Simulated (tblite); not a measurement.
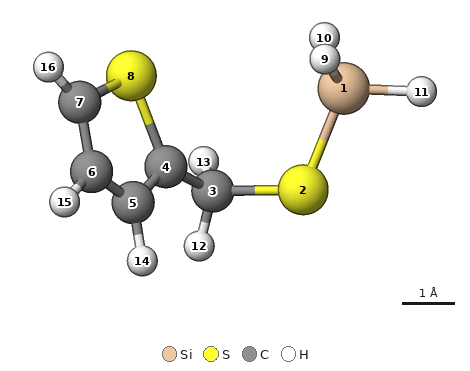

The input geometry (ball-and-stick view, seen at a tilt; atoms are numbered from 1 in the order of the input).

Geometry relaxation, with input and output: C$_{5}$H$_{8}$S$_{2}$Si

The run: geometry relaxation of C$_{5}$H$_{8}$S$_{2}$Si, SMILES [SiH3]SCc1cccs1. Method and program: GFN2-xTB geometry optimisation, gas phase (tblite 0.8.0).

It belongs to a series of runs on one base structure; here: Ge replaced by Si.

**Input file**
```
{"job": {"kind": "relax", "xc": "GFN2-xTB", "basis": "xTB"}, "charge": 0, "multiplicity": 1}
Si    -2.970300     0.483300     0.688300
S     -2.024500    -0.895100    -0.630300
C     -0.488300    -1.599500     0.020800
C      0.589300    -0.600000     0.159500
C      1.546100    -0.233800    -0.710500
C      2.455400     0.686000    -0.400500
C      2.467500     1.283600     0.818300
S      1.075500     0.508800     1.644200
H     -2.353700     1.838200     0.654100
H     -3.025800     0.054500     2.089100
H     -4.384300     0.714800     0.240000
H     -0.148200    -2.383600    -0.703800
H     -0.654500    -2.155400     0.992200
H      1.555500    -0.722100    -1.741300
H      3.252700     1.001800    -1.143500
H      3.100000     2.027200     1.279500
```

The first line tells a small driver script what to run in tblite; the rest is the geometry in Å.

Command:
```bash
OMP_NUM_THREADS=1 python <driver script> task.json out
```

**Log**
```
step      E/eV     max force
  0    -625.00153    5.971
  1    -625.55425    2.271
  2    -625.72546    1.125
  3    -625.89881    0.925
  4    -625.95500    0.711
  5    -626.04559    0.788
  6    -626.06796    0.492
  7    -626.09974    0.340
  8    -626.11529    0.358
  9    -626.12936    0.321
 10    -626.13743    0.287
 11    -626.14406    0.281
 12    -626.15126    0.270
 13    -626.16034    0.345
 14    -626.17014    0.287
 15    -626.17866    0.199
 16    -626.18433    0.196
 17    -626.18898    0.222
 18    -626.19478    0.231
 19    -626.20112    0.190
 20    -626.20658    0.171
 21    -626.21007    0.140
 22    -626.21219    0.107
 23    -626.21394    0.107
 24    -626.21591    0.127
 25    -626.21819    0.141
 26    -626.22088    0.130
 27    -626.22391    0.149
 28    -626.22678    0.156
 29    -626.22894    0.124
 30    -626.23045    0.114
 31    -626.23169    0.114
 32    -626.23285    0.097
 33    -626.23381    0.069
 34    -626.23446    0.055
 35    -626.23485    0.055
 36    -626.23517    0.059
 37    -626.23548    0.043
 38    -626.23580    0.048
 39    -626.23611    0.039
 40    -626.23641    0.044
 41    -626.23670    0.045
 42    -626.23693    0.038
 43    -626.23711    0.030
 44    -626.23726    0.030
 45    -626.23742    0.034
 46    -626.23761    0.034
 47    -626.23783    0.039
 48    -626.23803    0.034
 49    -626.23822    0.031
 50    -626.23839    0.030
 51    -626.23856    0.033
 52    -626.23873    0.034
 53    -626.23893    0.036
 54    -626.23915    0.048
 55    -626.23943    0.052
 56    -626.23980    0.050
 57    -626.24027    0.064
 58    -626.24075    0.062
 59    -626.24109    0.037
 60    -626.24129    0.030
 61    -626.24142    0.033
 62    -626.24160    0.035
 63    -626.24183    0.040
 64    -626.24208    0.039
 65    -626.24231    0.037
 66    -626.24253    0.040
 67    -626.24276    0.040
 68    -626.24302    0.045
 69    -626.24326    0.041
 70    -626.24344    0.031
 71    -626.24359    0.035
 72    -626.24374    0.030
 73    -626.24385    0.026
 74    -626.24393    0.024
 75    -626.24402    0.023
 76    -626.24415    0.034
 77    -626.24436    0.047
 78    -626.24461    0.049
 79    -626.24482    0.030
 80    -626.24496    0.024
 81    -626.24507    0.031
 82    -626.24518    0.028
 83    -626.24528    0.029
 84    -626.24535    0.027
 85    -626.24541    0.020
 86    -626.24549    0.020
 87    -626.24557    0.024
 88    -626.24565    0.024
 89    -626.24574    0.026
 90    -626.24588    0.034
 91    -626.24612    0.042
 92    -626.24645    0.044
 93    -626.24678    0.038
 94    -626.24704    0.039
 95    -626.24726    0.044
 96    -626.24762    0.049
 97    -626.24824    0.077
 98    -626.24909    0.077
 99    -626.24956    0.097
100    -626.25043    0.078
101    -626.25088    0.058
102    -626.25159    0.057
103    -626.25195    0.057
104    -626.25249    0.053
105    -626.25287    0.051
106    -626.25329    0.048
107    -626.25347    0.050
108    -626.25370    0.037
109    -626.25378    0.018
110    -626.25381    0.009
```

**Trajectory as extended XYZ (Å, eV, eV/Å), 7 of the 111 frames kept, from step=0 to step=110**
```
16
Properties=species:S:1:pos:R:3:forces:R:3 step=0 energy=-625.00153
Si   -2.9703    0.4833    0.6883   -0.6560   1.1490   0.5710
S    -2.0245   -0.8951   -0.6303   -0.5750  -0.1800  -0.6470
C    -0.4883   -1.5995    0.0208    1.0000  -0.8010   1.3840
C     0.5893   -0.6000    0.1595    1.1860   1.7750   2.1420
C     1.5461   -0.2338   -0.7105   -2.2620  -3.4410  -3.4570
C     2.4554    0.6860   -0.4005    4.6810   3.6510  -0.6410
C     2.4675    1.2836    0.8183   -2.0560  -1.6200   0.2560
S     1.0755    0.5088    1.6442   -0.4480  -0.6090  -0.6650
H    -2.3537    1.8382    0.6541    0.0460  -0.5600  -0.0820
H    -3.0258    0.0545    2.0891    0.1900  -0.1910  -0.2390
H    -4.3843    0.7148    0.2400    0.7650  -0.4180  -0.0300
H    -0.1482   -2.3836   -0.7038   -0.4080   0.7420   0.2900
H    -0.6545   -2.1554    0.9922   -0.1140   0.7190  -0.7860
H     1.5555   -0.7221   -1.7413    0.0260   0.6390   1.2850
H     3.2527    1.0018   -1.1435   -0.9680  -0.4700   0.7560
H     3.1000    2.0272    1.2795   -0.4080  -0.3840  -0.1360
16
Properties=species:S:1:pos:R:3:forces:R:3 step=18 energy=-626.19478
Si   -2.8993    0.5170    0.7312    0.0200  -0.0440  -0.0250
S    -2.0246   -0.8604   -0.6596   -0.1680   0.0470  -0.1460
C    -0.4742   -1.4973    0.0870    0.1430  -0.0820   0.1310
C     0.6294   -0.5201    0.1304    0.0850   0.0020  -0.1090
C     1.5397   -0.2464   -0.8438    0.0290  -0.0430  -0.0530
C     2.4994    0.7165   -0.4611    0.0190   0.0110  -0.0030
C     2.3073    1.1594    0.8070   -0.0440   0.0560  -0.0290
S     0.9388    0.4229    1.5501    0.0600   0.0830   0.0550
H    -2.1990    1.7925    0.6818    0.0500   0.0070   0.0110
H    -2.8729   -0.0472    2.0746    0.0660  -0.0470  -0.0290
H    -4.2364    0.5777    0.1700   -0.0430   0.0690   0.0390
H    -0.2248   -2.3423   -0.5555    0.0700   0.0210   0.0120
H    -0.6898   -1.8583    1.0875   -0.1880  -0.0610   0.1190
H     1.5266   -0.7442   -1.7960    0.0130   0.0440  -0.0600
H     3.2982    1.0528   -1.1036   -0.0910  -0.0340   0.0940
H     2.8738    1.8863    1.3560   -0.0220  -0.0280  -0.0080
16
Properties=species:S:1:pos:R:3:forces:R:3 step=37 energy=-626.23548
Si   -2.8219    0.4882    0.6840    0.0170   0.0070  -0.0050
S    -1.9955   -0.8503   -0.7750   -0.0200   0.0330   0.0180
C    -0.5065   -1.4939    0.1114   -0.0230  -0.0020  -0.0170
C     0.6107   -0.5301    0.1394    0.0090   0.0110   0.0240
C     1.5157   -0.2501   -0.8386    0.0150   0.0010   0.0020
C     2.4634    0.7253   -0.4558   -0.0170   0.0110   0.0010
C     2.2618    1.1832    0.8049   -0.0140  -0.0060   0.0050
S     0.9091    0.4296    1.5546    0.0150   0.0310   0.0220
H    -2.0719    1.7372    0.6817    0.0270   0.0060   0.0050
H    -2.7090   -0.1930    1.9682    0.0080   0.0010   0.0120
H    -4.1964    0.6670    0.2552    0.0020  -0.0130  -0.0270
H    -0.2373   -2.3867   -0.4502    0.0270  -0.0300  -0.0090
H    -0.8185   -1.7681    1.1175   -0.0130  -0.0260  -0.0010
H     1.5037   -0.7285   -1.8009    0.0020  -0.0130  -0.0130
H     3.2623    1.0634   -1.0915   -0.0200   0.0050  -0.0030
H     2.8226    1.9159    1.3514   -0.0130  -0.0160  -0.0140
16
Properties=species:S:1:pos:R:3:forces:R:3 step=55 energy=-626.23943
Si   -2.7769    0.5039    0.6813   -0.0020   0.0130   0.0000
S    -1.9780   -0.8450   -0.7830   -0.0010   0.0030   0.0520
C    -0.5060   -1.5180    0.1099   -0.0110  -0.0010   0.0030
C     0.6068   -0.5510    0.1598    0.0110   0.0000  -0.0040
C     1.5003   -0.2612   -0.8253    0.0030   0.0260  -0.0230
C     2.4293    0.7359   -0.4571    0.0040   0.0120   0.0200
C     2.2272    1.1959    0.8025    0.0030  -0.0150   0.0230
S     0.8980    0.4188    1.5695   -0.0140  -0.0030   0.0000
H    -2.0067    1.7420    0.7030    0.0090  -0.0130  -0.0240
H    -2.6803   -0.1764    1.9686   -0.0080  -0.0080  -0.0170
H    -4.1416    0.6956    0.2256    0.0080   0.0110   0.0080
H    -0.2264   -2.4011   -0.4617    0.0060  -0.0270  -0.0310
H    -0.8306   -1.8129    1.1051   -0.0250  -0.0090   0.0340
H     1.4843   -0.7440   -1.7852    0.0160  -0.0100  -0.0210
H     3.2139    1.0889   -1.1016   -0.0010   0.0080  -0.0080
H     2.7791    1.9375    1.3445    0.0020   0.0130  -0.0100
16
Properties=species:S:1:pos:R:3:forces:R:3 step=73 energy=-626.24385
Si   -2.7144    0.5315    0.6792    0.0020   0.0010  -0.0040
S    -1.9894   -0.8943   -0.7499   -0.0050  -0.0040   0.0010
C    -0.4977   -1.5707    0.1101   -0.0200   0.0160  -0.0030
C     0.6043   -0.5907    0.1594    0.0030   0.0030   0.0050
C     1.4851   -0.2634   -0.8263   -0.0090   0.0160  -0.0060
C     2.3777    0.7658   -0.4532    0.0030  -0.0050   0.0080
C     2.1673    1.2061    0.8122    0.0050  -0.0070   0.0010
S     0.8717    0.3736    1.5787    0.0090   0.0050  -0.0070
H    -1.8684    1.7187    0.6670    0.0000  -0.0030  -0.0090
H    -2.6729   -0.1267    1.9802    0.0060   0.0020  -0.0020
H    -4.0615    0.8009    0.2107    0.0110  -0.0050  -0.0020
H    -0.2243   -2.4434   -0.4815    0.0110  -0.0020   0.0020
H    -0.8106   -1.8785    1.1058    0.0030  -0.0210   0.0140
H     1.4924   -0.7441   -1.7882   -0.0160   0.0150  -0.0030
H     3.1392    1.1586   -1.1031    0.0020  -0.0100   0.0140
H     2.6943    1.9654    1.3551   -0.0050  -0.0010  -0.0080
16
Properties=species:S:1:pos:R:3:forces:R:3 step=92 energy=-626.24645
Si   -2.6686    0.5435    0.6573   -0.0220   0.0280   0.0060
S    -2.0144   -0.9639   -0.7180    0.0280  -0.0210   0.0000
C    -0.4937   -1.6024    0.1204   -0.0250   0.0240  -0.0180
C     0.5834   -0.5951    0.1662    0.0030   0.0090  -0.0040
C     1.4397   -0.2336   -0.8289    0.0130  -0.0020   0.0020
C     2.3359    0.7888   -0.4459    0.0070  -0.0070   0.0190
C     2.1462    1.1977    0.8338   -0.0030  -0.0090  -0.0110
S     0.8644    0.3425    1.6003    0.0430  -0.0090   0.0030
H    -1.7840    1.7010    0.5805   -0.0150  -0.0130  -0.0100
H    -2.6268   -0.0602    1.9848   -0.0040   0.0160  -0.0090
H    -4.0098    0.8399    0.1848    0.0270  -0.0130   0.0200
H    -0.2025   -2.4601   -0.4837    0.0130  -0.0200  -0.0090
H    -0.7799   -1.9331    1.1170   -0.0260   0.0030   0.0110
H     1.4302   -0.6887   -1.8034   -0.0060   0.0080   0.0080
H     3.0918    1.1890   -1.0984   -0.0170   0.0180   0.0230
H     2.6805    1.9436    1.3893   -0.0170  -0.0130  -0.0300
16
Properties=species:S:1:pos:R:3:forces:R:3 step=110 energy=-626.25381
Si   -2.5287    0.5920    0.5521    0.0000  -0.0010  -0.0060
S    -2.0207   -1.0991   -0.6662   -0.0020   0.0050   0.0070
C    -0.4819   -1.6954    0.1628    0.0010   0.0000   0.0010
C     0.5653   -0.6555    0.2091    0.0030  -0.0020  -0.0020
C     1.3053   -0.1566   -0.8191    0.0010  -0.0030  -0.0020
C     2.1920    0.8668   -0.4180    0.0020  -0.0030   0.0040
C     2.1132    1.1361    0.9089   -0.0040  -0.0040  -0.0030
S     0.9520    0.1448    1.7007    0.0020   0.0050   0.0020
H    -1.6083    1.6854    0.2601    0.0020  -0.0060   0.0040
H    -2.4197    0.1682    1.9429    0.0010   0.0000  -0.0030
H    -3.8888    0.8848    0.1409   -0.0010  -0.0010  -0.0020
H    -0.1687   -2.5487   -0.4387   -0.0030   0.0030   0.0000
H    -0.7577   -2.0321    1.1612    0.0020   0.0010   0.0000
H     1.2139   -0.5098   -1.8306   -0.0040   0.0000  -0.0020
H     2.8587    1.3747   -1.0914    0.0000   0.0050   0.0010
H     2.6665    1.8535    1.4813    0.0010   0.0000   0.0010
```

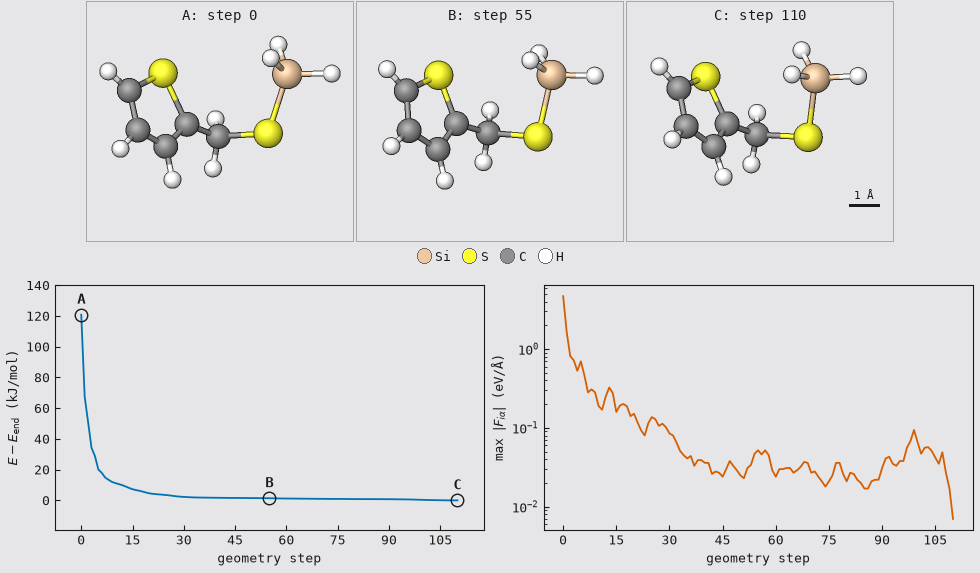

Frames of the relaxation (ball-and-stick view, seen at a tilt) above the curves, on which the letters mark them (steps are counted from 0).

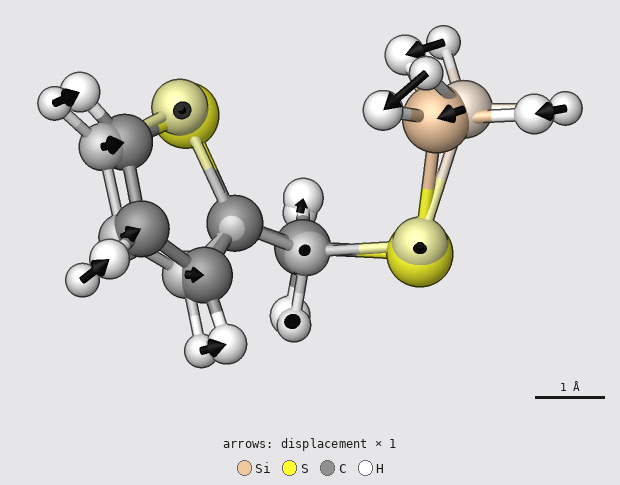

Start (faint) and end (solid) with the displacements as black arrows, at true length (ball-and-stick view, seen at a tilt). The two geometries are laid on each other by the best rigid fit. Over 110 geometry steps the energy falls by 120.8 kJ/mol. Largest force component: 4.7 eV/Å at the start, 0.007 eV/Å at the end. H9 moves most after the best rigid fit: 0.84 Å. By element the largest moves are H 0.84 Å, Si 0.47 Å, C 0.39 Å, S 0.39 Å. Distances before and after: C4–S8 1.916 → 1.736 Å, C5–C6 1.330 → 1.412 Å, C7–S8 1.794 → 1.720 Å, C5–H14 1.141 → 1.075 Å. Among the angles that change: Si1–S2–C3 114.0° → 101.4°, C5–C4–S8 99.4° → 111.0°, C3–C4–S8 130.5° → 120.6°. (Atoms are counted from 1 in the order of the input.)

**Key numbers**

```csv
quantity,value
outcome,converged
total energy,−626.2538 eV
hardware,"1 CPU thread, shared host"
wall time,0.95 s
peak memory,0.18 GiB
```

Hardware used: one thread of Arm Neoverse V1. The machine was shared with other jobs.
